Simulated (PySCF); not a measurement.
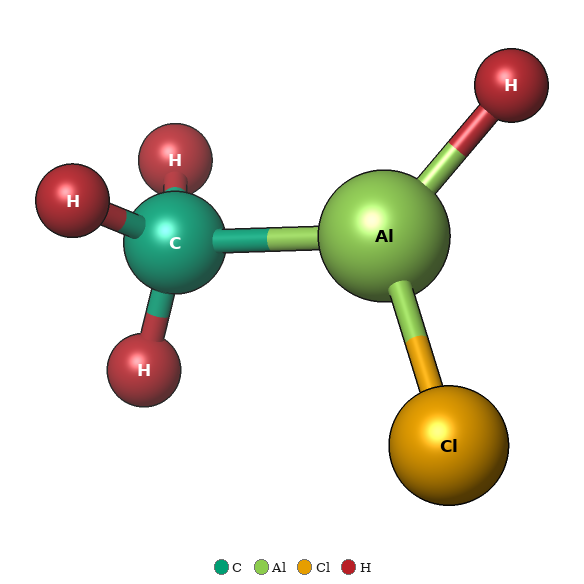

The geometry was computed by an optimisation with PBE0-D3(BJ)/def2-SVP. No frequency run is at hand to confirm it as a minimum. Method: EOM-CCSD/aug-cc-pVDZ, gas phase (PySCF 2.14.0).

Computed properties:

The species is CH4AlCl (`[CH3][AlH][Cl]`).
- T1 diagnostic: 0.010

The run may have ended in an electronic state that isn't the lowest.

Timing: the PySCF run behind this (7 atoms in its input) took 6.7 min on one thread of Arm Neoverse V1, with a peak memory of 1.2 GiB. The host was shared with other jobs.
